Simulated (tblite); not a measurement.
# Run report: C$_{5}$H$_{8}$BBrS, geometry relaxation (part 3 of 4)

C$_{5}$H$_{8}$BBrS; GFN2-xTB geometry optimisation, gas phase (tblite 0.8.0). It belongs to a series of runs on one base structure; here: H on C replaced by SCH3.

Geometry of the input (Å):
```
C  -3.3219  0.4511  0.4122
S  -2.4017  -0.7361  -0.5903
C  -0.6187  -0.3647  -0.5950
C  0.0060  -0.5224  0.7624
C  1.4211  -0.1932  0.6323
C  2.5832  0.1056  0.5095
B  4.0621  0.4626  0.3721
Br 5.5288  -0.8511  0.7222
H  -2.6868  1.3715  0.5147
H  -3.5096  -0.0317  1.4119
H  -4.2756  0.6922  -0.0978
H  -0.1364  -1.1229  -1.2489
H  -0.4679  0.6561  -0.9540
H  -0.1306  -1.5953  1.1010
H  -0.4318  0.1446  1.5291
H  4.3722  1.5425  0.0420
```

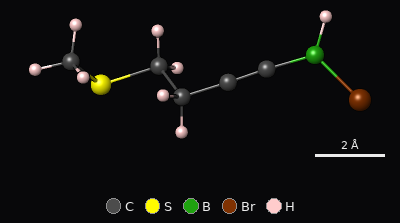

The geometry at step 112 of the log (ball-and-stick view, seen on its broad side).

## Trajectory as extended XYZ, continued
```
16
Properties=species:S:1:pos:R:3:forces:R:3 step=88 energy=-634.51866
C    -3.1483    0.4841    0.4217    0.0030  -0.0010  -0.0050
S    -2.4444   -0.8364   -0.6063    0.0190   0.0060  -0.0040
C    -0.6932   -0.3311   -0.6337   -0.0180   0.0090  -0.0110
C     0.0042   -0.6127    0.6976   -0.0050  -0.0130  -0.0030
C     1.3999   -0.2525    0.6320    0.0030   0.0100  -0.0150
C     2.5601    0.0818    0.5460   -0.0040   0.0030  -0.0110
B     4.0052    0.4498    0.4589   -0.0010  -0.0010  -0.0040
Br    5.3105   -0.7734    1.0148   -0.0070   0.0090   0.0050
H    -2.8950    1.4494   -0.0078   -0.0030   0.0030   0.0100
H    -2.7876    0.4067    1.4439    0.0100  -0.0030  -0.0150
H    -4.2232    0.3410    0.4061   -0.0130   0.0090  -0.0050
H    -0.2422   -0.9157   -1.4357    0.0090   0.0020   0.0210
H    -0.6411    0.7268   -0.8933   -0.0180   0.0070   0.0000
H    -0.0984   -1.6736    0.9412    0.0150  -0.0140   0.0230
H    -0.4659   -0.0269    1.4937    0.0100  -0.0120   0.0110
H     4.3517    1.4916    0.0444    0.0010  -0.0130   0.0030
16
Properties=species:S:1:pos:R:3:forces:R:3 step=91 energy=-634.51909
C    -3.1486    0.4857    0.4212   -0.0180   0.0050  -0.0060
S    -2.4432   -0.8372   -0.6023   -0.0130  -0.0170  -0.0120
C    -0.6946   -0.3317   -0.6321    0.0220   0.0110   0.0280
C     0.0059   -0.6174    0.6976    0.0130   0.0010   0.0020
C     1.3992   -0.2475    0.6293   -0.0120  -0.0050  -0.0060
C     2.5576    0.0919    0.5405    0.0010  -0.0040  -0.0080
B     4.0045    0.4523    0.4560   -0.0070  -0.0040  -0.0010
Br    5.2980   -0.7769    1.0250    0.0040   0.0020   0.0080
H    -2.8953    1.4499   -0.0116   -0.0090  -0.0040   0.0130
H    -2.7904    0.4135    1.4448    0.0090  -0.0100  -0.0260
H    -4.2240    0.3403    0.4027    0.0120   0.0200   0.0020
H    -0.2404   -0.9103   -1.4366   -0.0060  -0.0040   0.0190
H    -0.6440    0.7274   -0.8853   -0.0170   0.0200  -0.0070
H    -0.0874   -1.6804    0.9376    0.0070   0.0000   0.0080
H    -0.4648   -0.0390    1.4995    0.0080  -0.0180  -0.0080
H     4.3599    1.4883    0.0374    0.0060   0.0060  -0.0050
16
Properties=species:S:1:pos:R:3:forces:R:3 step=95 energy=-634.51980
C    -3.1583    0.4927    0.4184    0.0050   0.0000  -0.0030
S    -2.4484   -0.8400   -0.5905    0.0050   0.0080   0.0030
C    -0.7001   -0.3282   -0.6266   -0.0110   0.0000  -0.0040
C     0.0152   -0.6293    0.6912   -0.0030   0.0050   0.0050
C     1.4058   -0.2524    0.6150    0.0120   0.0040   0.0120
C     2.5630    0.0915    0.5279    0.0090  -0.0110  -0.0050
B     4.0110    0.4515    0.4562    0.0090   0.0040  -0.0040
Br    5.2993   -0.7653    1.0643   -0.0100  -0.0020   0.0080
H    -2.9285    1.4544   -0.0320    0.0040  -0.0050  -0.0160
H    -2.7814    0.4464    1.4365    0.0020  -0.0240  -0.0120
H    -4.2307    0.3304    0.4185   -0.0090   0.0130   0.0120
H    -0.2508   -0.8962   -1.4410   -0.0050   0.0020   0.0040
H    -0.6602    0.7345   -0.8699    0.0050  -0.0070   0.0140
H    -0.0692   -1.6955    0.9218    0.0000   0.0020  -0.0190
H    -0.4506   -0.0661    1.5054    0.0000   0.0080   0.0150
H     4.3763    1.4805    0.0281   -0.0140   0.0040  -0.0090
16
Properties=species:S:1:pos:R:3:forces:R:3 step=98 energy=-634.52024
C    -3.1638    0.4977    0.4153   -0.0010  -0.0100  -0.0010
S    -2.4523   -0.8460   -0.5767    0.0140   0.0030  -0.0090
C    -0.7062   -0.3248   -0.6216   -0.0120   0.0080  -0.0090
C     0.0224   -0.6364    0.6862   -0.0040  -0.0040  -0.0010
C     1.4123   -0.2560    0.6068   -0.0030   0.0050   0.0030
C     2.5697    0.0870    0.5184   -0.0010   0.0010   0.0020
B     4.0173    0.4508    0.4568   -0.0030   0.0000  -0.0090
Br    5.2980   -0.7564    1.0987    0.0000   0.0020   0.0060
H    -2.9505    1.4529   -0.0561    0.0110   0.0000  -0.0080
H    -2.7715    0.4700    1.4276    0.0090  -0.0020   0.0080
H    -4.2343    0.3262    0.4353   -0.0170   0.0040   0.0040
H    -0.2603   -0.8803   -1.4464   -0.0010   0.0010   0.0020
H    -0.6767    0.7406   -0.8519    0.0120   0.0030   0.0030
H    -0.0564   -1.7058    0.9019    0.0000  -0.0070   0.0020
H    -0.4398   -0.0856    1.5112    0.0060   0.0010   0.0110
H     4.3844    1.4750    0.0181   -0.0090  -0.0060  -0.0050
16
Properties=species:S:1:pos:R:3:forces:R:3 step=102 energy=-634.52039
C    -3.1612    0.4958    0.4142   -0.0020   0.0010   0.0020
S    -2.4510   -0.8463   -0.5810   -0.0050   0.0040  -0.0040
C    -0.7058   -0.3245   -0.6205    0.0050   0.0010   0.0040
C     0.0205   -0.6360    0.6891   -0.0020   0.0000   0.0010
C     1.4095   -0.2528    0.6092   -0.0020  -0.0020   0.0000
C     2.5662    0.0917    0.5168   -0.0050  -0.0010   0.0040
B     4.0142    0.4522    0.4536   -0.0020  -0.0030  -0.0010
Br    5.2898   -0.7602    1.0963    0.0040   0.0070   0.0030
H    -2.9409    1.4513   -0.0547    0.0010  -0.0110   0.0060
H    -2.7695    0.4623    1.4271   -0.0040   0.0040  -0.0060
H    -4.2335    0.3309    0.4324    0.0090   0.0010   0.0000
H    -0.2571   -0.8804   -1.4434   -0.0010   0.0030  -0.0020
H    -0.6743    0.7409   -0.8503    0.0070   0.0030   0.0000
H    -0.0561   -1.7058    0.9044   -0.0030   0.0010  -0.0010
H    -0.4417   -0.0858    1.5148    0.0010  -0.0040   0.0000
H     4.3834    1.4757    0.0157   -0.0020  -0.0030  -0.0070
16
Properties=species:S:1:pos:R:3:forces:R:3 step=105 energy=-634.52047
C    -3.1640    0.4968    0.4139    0.0130   0.0000   0.0020
S    -2.4531   -0.8454   -0.5805    0.0150   0.0080   0.0050
C    -0.7070   -0.3228   -0.6192   -0.0070   0.0030  -0.0100
C     0.0220   -0.6384    0.6878   -0.0010  -0.0030  -0.0060
C     1.4107   -0.2543    0.6073   -0.0180  -0.0100   0.0020
C     2.5673    0.0901    0.5165    0.0250   0.0020   0.0000
B     4.0156    0.4508    0.4535   -0.0010   0.0030   0.0030
Br    5.2927   -0.7546    1.1072   -0.0060   0.0090   0.0000
H    -2.9488    1.4501   -0.0605   -0.0010   0.0090  -0.0010
H    -2.7660    0.4703    1.4244   -0.0030  -0.0040   0.0000
H    -4.2352    0.3288    0.4390   -0.0030  -0.0040  -0.0010
H    -0.2611   -0.8768   -1.4450    0.0050   0.0030   0.0040
H    -0.6740    0.7433   -0.8468   -0.0030  -0.0040   0.0040
H    -0.0536   -1.7091    0.8982   -0.0020  -0.0060   0.0050
H    -0.4379   -0.0923    1.5173   -0.0080  -0.0010   0.0000
H     4.3845    1.4725    0.0106   -0.0050  -0.0090  -0.0080
16
Properties=species:S:1:pos:R:3:forces:R:3 step=109 energy=-634.52060
C    -3.1654    0.4993    0.4139   -0.0060   0.0050  -0.0070
S    -2.4526   -0.8463   -0.5738   -0.0120  -0.0070  -0.0030
C    -0.7094   -0.3193   -0.6184    0.0130  -0.0040   0.0110
C     0.0244   -0.6442    0.6836    0.0060   0.0000   0.0080
C     1.4128   -0.2594    0.6026   -0.0080  -0.0060   0.0070
C     2.5695    0.0859    0.5142    0.0010  -0.0020   0.0000
B     4.0168    0.4495    0.4544   -0.0030   0.0010  -0.0020
Br    5.2936   -0.7437    1.1280    0.0070  -0.0050   0.0090
H    -2.9610    1.4486   -0.0732   -0.0050   0.0130   0.0070
H    -2.7594    0.4867    1.4212    0.0030  -0.0060   0.0040
H    -4.2355    0.3234    0.4493    0.0110   0.0000  -0.0020
H    -0.2649   -0.8659   -1.4494    0.0080  -0.0020  -0.0070
H    -0.6790    0.7484   -0.8371   -0.0040   0.0030  -0.0010
H    -0.0502   -1.7162    0.8889   -0.0040   0.0020  -0.0060
H    -0.4329   -0.1037    1.5186   -0.0050  -0.0030  -0.0050
H     4.3855    1.4657    0.0007   -0.0030   0.0090  -0.0140
16
Properties=species:S:1:pos:R:3:forces:R:3 step=112 energy=-634.52106
C    -3.1650    0.5063    0.4123   -0.0160  -0.0070  -0.0110
S    -2.4519   -0.8363   -0.5782   -0.0140  -0.0160  -0.0070
C    -0.7082   -0.3112   -0.6156    0.0100  -0.0150   0.0150
C     0.0247   -0.6580    0.6813    0.0080   0.0000   0.0110
C     1.4132   -0.2733    0.6011   -0.0280  -0.0060   0.0340
C     2.5689    0.0748    0.5143    0.0280   0.0130  -0.0010
B     4.0137    0.4480    0.4527    0.0060  -0.0070  -0.0240
Br    5.2963   -0.7110    1.1741    0.0020   0.0000   0.0120
H    -2.9845    1.4534   -0.0886   -0.0050   0.0150   0.0300
H    -2.7420    0.5057    1.4123    0.0260   0.0110   0.0060
H    -4.2308    0.3138    0.4720   -0.0090   0.0050  -0.0180
H    -0.2644   -0.8468   -1.4539    0.0100  -0.0030  -0.0140
H    -0.6742    0.7598   -0.8190   -0.0100  -0.0080   0.0060
H    -0.0507   -1.7327    0.8733   -0.0040   0.0090  -0.0250
H    -0.4311   -0.1312    1.5261    0.0040   0.0060  -0.0140
H     4.3785    1.4477   -0.0406   -0.0100   0.0020   0.0000
16
Properties=species:S:1:pos:R:3:forces:R:3 step=116 energy=-634.52186
C    -3.1646    0.5166    0.4082    0.0130   0.0090   0.0310
S    -2.4523   -0.8203   -0.5920    0.0270   0.0180   0.0090
C    -0.7034   -0.3029   -0.6093   -0.0100   0.0070  -0.0340
C     0.0250   -0.6786    0.6821   -0.0130  -0.0060  -0.0180
C     1.4116   -0.2864    0.6148    0.0500   0.0080   0.0020
C     2.5663    0.0657    0.5203   -0.0320   0.0000   0.0050
B     4.0089    0.4448    0.4421    0.0270  -0.0130  -0.0040
Br    5.2955   -0.6594    1.2463   -0.0350   0.0480  -0.0210
H    -3.0177    1.4684   -0.0972    0.0050  -0.0280   0.0190
H    -2.7109    0.5286    1.3964   -0.0170   0.0060  -0.0370
H    -4.2246    0.3037    0.4975    0.0000   0.0050  -0.0080
H    -0.2572   -0.8210   -1.4590   -0.0090   0.0130   0.0250
H    -0.6669    0.7725   -0.7906   -0.0080  -0.0230   0.0110
H    -0.0470   -1.7584    0.8405    0.0050  -0.0090   0.0060
H    -0.4370   -0.1790    1.5396    0.0040   0.0090  -0.0130
H     4.3668    1.4145   -0.1161   -0.0070  -0.0440   0.0280
16
Properties=species:S:1:pos:R:3:forces:R:3 step=119 energy=-634.52235
C    -3.1638    0.5172    0.4091   -0.0040   0.0030  -0.0030
S    -2.4494   -0.8185   -0.5909   -0.0120  -0.0090  -0.0060
C    -0.7028   -0.3000   -0.6097    0.0050   0.0010   0.0090
C     0.0247   -0.6833    0.6800    0.0000   0.0010   0.0000
C     1.4124   -0.2945    0.6152   -0.0100  -0.0080  -0.0020
C     2.5661    0.0587    0.5200    0.0130   0.0090  -0.0010
B     4.0072    0.4415    0.4398    0.0110  -0.0040   0.0000
Br    5.2975   -0.6419    1.2601   -0.0070   0.0150  -0.0010
H    -3.0203    1.4671   -0.0985    0.0060   0.0080  -0.0030
H    -2.7074    0.5350    1.3943   -0.0060  -0.0070   0.0110
H    -4.2234    0.3025    0.4995    0.0070   0.0000   0.0010
H    -0.2552   -0.8110   -1.4618   -0.0060  -0.0020   0.0000
H    -0.6681    0.7761   -0.7815   -0.0010   0.0010  -0.0020
H    -0.0507   -1.7632    0.8382    0.0020   0.0040  -0.0060
H    -0.4355   -0.1823    1.5376    0.0010   0.0010  -0.0030
H     4.3610    1.4055   -0.1278   -0.0010  -0.0130   0.0050
16
Properties=species:S:1:pos:R:3:forces:R:3 step=123 energy=-634.52252
C    -3.1662    0.5233    0.4067    0.0090  -0.0070  -0.0030
S    -2.4508   -0.8144   -0.5903    0.0070   0.0070   0.0050
C    -0.7036   -0.2936   -0.6042   -0.0100  -0.0010  -0.0040
C     0.0279   -0.6961    0.6771    0.0000   0.0010  -0.0030
C     1.4150   -0.3051    0.6143    0.0060   0.0040  -0.0030
C     2.5676    0.0523    0.5186   -0.0040  -0.0040  -0.0010
B     4.0077    0.4376    0.4352   -0.0060   0.0030   0.0010
Br    5.2967   -0.6046    1.3060    0.0090  -0.0030   0.0110
H    -3.0385    1.4702   -0.1103    0.0080   0.0090  -0.0050
H    -2.6985    0.5536    1.3862    0.0030  -0.0070   0.0140
H    -4.2215    0.2985    0.5126   -0.0220  -0.0010  -0.0010
H    -0.2572   -0.7899   -1.4655   -0.0030  -0.0010   0.0000
H    -0.6718    0.7852   -0.7587    0.0010  -0.0020  -0.0040
H    -0.0447   -1.7786    0.8175   -0.0010   0.0010   0.0000
H    -0.4306   -0.2102    1.5442    0.0000  -0.0010  -0.0020
H     4.3609    1.3806   -0.1659    0.0030   0.0030  -0.0060
16
Properties=species:S:1:pos:R:3:forces:R:3 step=126 energy=-634.52260
C    -3.1684    0.5257    0.4066    0.0010  -0.0020   0.0030
S    -2.4500   -0.8131   -0.5865   -0.0100  -0.0030  -0.0020
C    -0.7039   -0.2909   -0.6018   -0.0050   0.0010  -0.0070
C     0.0302   -0.7007    0.6751    0.0010  -0.0040   0.0000
C     1.4160   -0.3062    0.6140    0.0030   0.0020  -0.0040
C     2.5681    0.0521    0.5177    0.0100  -0.0020  -0.0020
B     4.0084    0.4362    0.4329   -0.0030   0.0060   0.0040
Br    5.2949   -0.5904    1.3259    0.0070  -0.0040   0.0110
H    -3.0436    1.4712   -0.1140    0.0070   0.0060   0.0000
H    -2.7006    0.5604    1.3858    0.0060  -0.0050   0.0110
H    -4.2232    0.2985    0.5144   -0.0130   0.0000  -0.0050
H    -0.2588   -0.7820   -1.4665   -0.0010  -0.0040  -0.0070
H    -0.6728    0.7885   -0.7508    0.0000   0.0040  -0.0020
H    -0.0383   -1.7844    0.8066   -0.0030  -0.0080   0.0010
H    -0.4291   -0.2249    1.5468   -0.0040   0.0090   0.0070
H     4.3636    1.3689   -0.1826    0.0040   0.0050  -0.0080
16
Properties=species:S:1:pos:R:3:forces:R:3 step=130 energy=-634.52310
C    -3.1731    0.5267    0.4110    0.0040   0.0120   0.0150
S    -2.4492   -0.8030   -0.5894   -0.0280  -0.0390  -0.0300
C    -0.7016   -0.2875   -0.6005    0.0190   0.0000   0.0090
C     0.0304   -0.7058    0.6755    0.0090   0.0100   0.0040
C     1.4171   -0.3111    0.6162   -0.0060  -0.0110  -0.0070
C     2.5697    0.0450    0.5138   -0.0010   0.0000   0.0120
B     4.0086    0.4344    0.4244    0.0080  -0.0140   0.0020
Br    5.2994   -0.5478    1.3623   -0.0150   0.0040   0.0060
H    -3.0224    1.4789   -0.0906    0.0010   0.0030   0.0110
H    -2.7267    0.5367    1.4012   -0.0030   0.0040   0.0030
H    -4.2344    0.3135    0.4912    0.0280  -0.0020  -0.0130
H    -0.2543   -0.7777   -1.4650   -0.0250  -0.0040  -0.0090
H    -0.6644    0.7920   -0.7478   -0.0050   0.0090   0.0100
H    -0.0392   -1.7911    0.7983    0.0040   0.0150   0.0050
H    -0.4308   -0.2363    1.5505    0.0130   0.0000  -0.0120
H     4.3634    1.3420   -0.2277   -0.0030   0.0110  -0.0060
16
Properties=species:S:1:pos:R:3:forces:R:3 step=133 energy=-634.52313
C    -3.1730    0.5287    0.4136    0.0210  -0.0200  -0.0170
S    -2.4519   -0.7948   -0.6003    0.0280   0.0170   0.0180
C    -0.7018   -0.2779   -0.5914   -0.0060   0.0030  -0.0120
C     0.0312   -0.7213    0.6764   -0.0010   0.0110  -0.0240
C     1.4207   -0.3352    0.6151    0.0090   0.0120  -0.0140
C     2.5717    0.0248    0.5045    0.0090  -0.0080   0.0170
B     4.0076    0.4261    0.4047    0.0580   0.0170  -0.0120
Br    5.3011   -0.4476    1.4509   -0.0910   0.0580  -0.0610
H    -2.9834    1.4874   -0.0605    0.0010   0.0180   0.0040
H    -2.7573    0.5049    1.4165    0.0070  -0.0060   0.0100
H    -4.2400    0.3408    0.4551   -0.0120  -0.0080  -0.0010
H    -0.2512   -0.7465   -1.4671   -0.0300   0.0120   0.0170
H    -0.6707    0.8060   -0.7121    0.0090  -0.0300   0.0010
H    -0.0460   -1.8079    0.7814    0.0110   0.0190   0.0140
H    -0.4220   -0.2614    1.5606    0.0090  -0.0090  -0.0150
H     4.3575    1.2827   -0.3238   -0.0230  -0.0870   0.0770
16
Properties=species:S:1:pos:R:3:forces:R:3 step=137 energy=-634.52426
C    -3.1718    0.5237    0.4157   -0.0110   0.0170   0.0120
S    -2.4506   -0.7991   -0.5967   -0.0030   0.0010   0.0060
C    -0.7027   -0.2820   -0.5937   -0.0020   0.0010  -0.0070
C     0.0317   -0.7130    0.6760    0.0000  -0.0030   0.0040
C     1.4199   -0.3258    0.6123    0.0000   0.0050  -0.0050
C     2.5720    0.0308    0.5070    0.0140   0.0050  -0.0050
B     4.0081    0.4276    0.4048    0.0100   0.0060  -0.0010
Br    5.2976   -0.4626    1.4317   -0.0130   0.0040   0.0020
H    -2.9600    1.4859   -0.0444   -0.0030  -0.0160   0.0170
H    -2.7787    0.4848    1.4284   -0.0020  -0.0050  -0.0240
H    -4.2433    0.3505    0.4328    0.0240  -0.0010   0.0020
H    -0.2557   -0.7570   -1.4665   -0.0030  -0.0080  -0.0080
H    -0.6698    0.7999   -0.7231    0.0010   0.0070  -0.0050
H    -0.0424   -1.7980    0.7941    0.0020  -0.0020   0.0010
H    -0.4217   -0.2461    1.5556   -0.0010   0.0060   0.0020
H     4.3599    1.2895   -0.3105   -0.0110  -0.0170   0.0120
```

Cost: the GFN2-xTB geometry optimisation behind this (16 atoms in its input) took 1.4 s of wall time on one thread of Arm Neoverse V1, with a peak memory of 0.18 GiB. The host was shared with other jobs.
